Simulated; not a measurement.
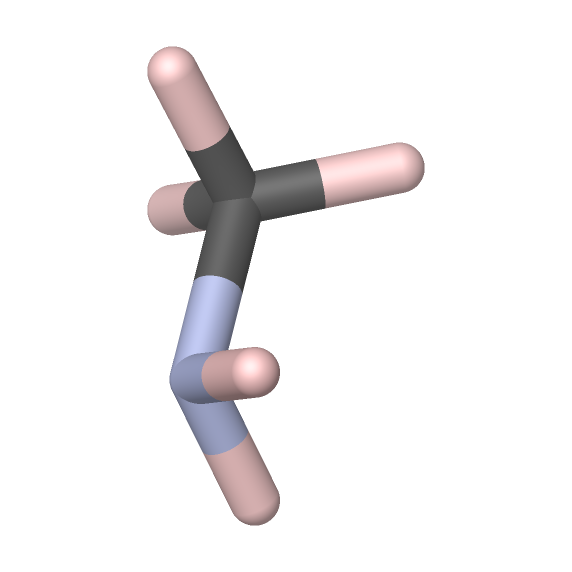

The picture shows a molecular structure as a stick model. Every bond is drawn as one stick, whatever its order. Colours: hydrogen pink, nitrogen light blue, carbon dark grey.

Computed geometry: PBE0-D4/def2-TZVP optimisation.

Which formula does it have?

Answer. CH₅N, 7 atoms: 1 carbon, 5 hydrogen and 1 nitrogen.

How many sets of symmetry-equivalent atoms are there?

Answer. 5: 2 H, 1 N, 1 C, 2 H, 1 H.

Which point group does it belong to?

Answer. Cs.

Count the bonded pairs by element.

Answer. 3 C–H, 2 N–H, 1 C–N. Sticks follow a distance rule.

The parts below concern this one geometry. Atoms keep their numbers from picture to picture.

## Geometry

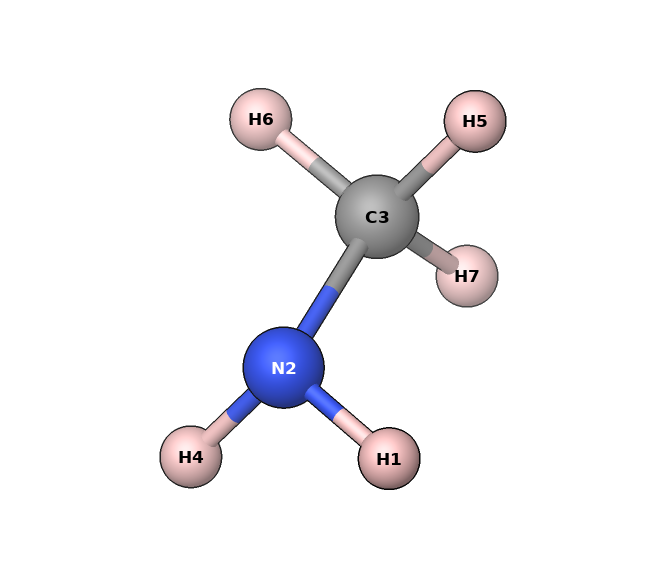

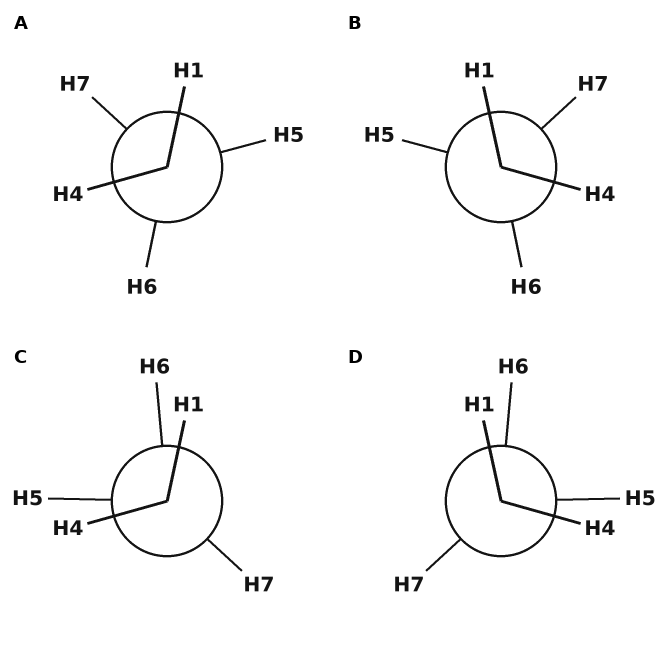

Depth is shown by fading: the farther an atom, the more it takes the colour of the background. Bonds that would overlap in a projection are set slightly apart.

Which Newman projection shows the view along N2–C3, with N2 in front?

Answer. B. The torsion angle H1–N2–C3–H5 is −63°, synclinal (gauche).

## Thermal motion

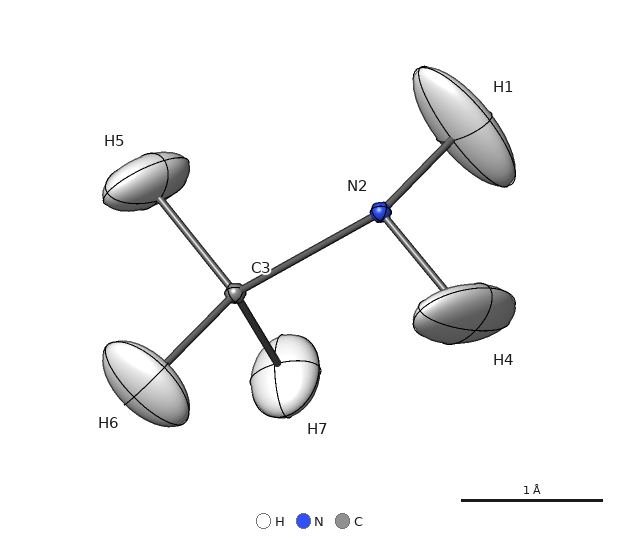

Displacement ellipsoids at the 50 % level, enlarged 1.5 times, from the internal vibrations of the free molecule (harmonic, no overall translation or rotation; no half-axis is drawn under 0.075 Å). Vibrations computed with RKS PBE0-D4/def2-TZVP. Temperature: 600 K.

List U_eq and the three principal root-mean-square amplitudes for each kind of atom.

| atom | U_eq (Å²) | rms amplitudes (Å) |
| --- | --- | --- |
| H1, H4 | 0.0252 | 0.067, 0.121, 0.237 |
| N2 | 0.00046 | 0.016, 0.020, 0.027 |
| C3 | 0.00050 | 0.018, 0.018, 0.029 |
| H5, H6 | 0.0155 | 0.072, 0.115, 0.168 |
| H7 | 0.0135 | 0.073, 0.115, 0.148 |

## Vibrations

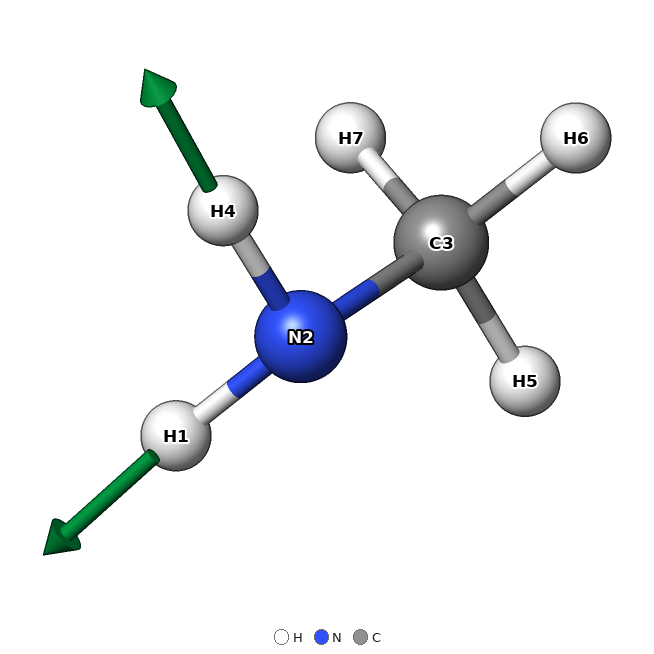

The arrows show one normal mode. Harmonic vibrations computed with RKS PBE0-D4/def2-TZVP at a stationary point of the same level.

What kind of motion is it?

Answer. Mostly in-phase stretching of 2 N–H bonds.

At what wavenumber does it lie?

Answer. 3532 cm⁻¹; it is mode 14 of 15 counted from the lowest.

## Charges

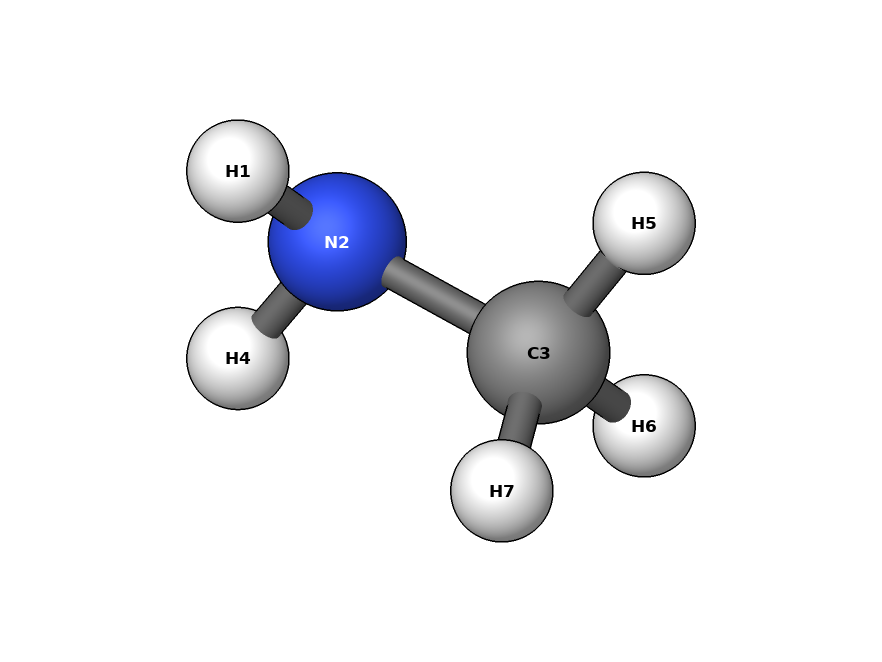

The questions are on Mulliken charges. Method: RKS PBE0-D4/def2-TZVP.

Which atom carries the highest charge (most positive or least negative)?

Answer. H1, H4 (0.22 e).

And the lowest?

Answer. N2 (−0.52 e).

Give the Mulliken charges atom by atom.

```tsv
atom	value (e)
H1	0.22
N2	−0.52
C3	−0.27
H4	0.22
H5	0.12
H6	0.12
H7	0.10
```

Mulliken values depend strongly on the basis set and can even reverse the polarity of a bond.

Wall time of the runs with 7 atoms in the input: PBE0-D4/def2-TZVP relaxation, 2.6 s; PBE0-D4/def2-TZVP vibrational analysis, 13 s. They ran on 4 threads (processor not recorded). Each time covers all that its run computed. The program was a development build.
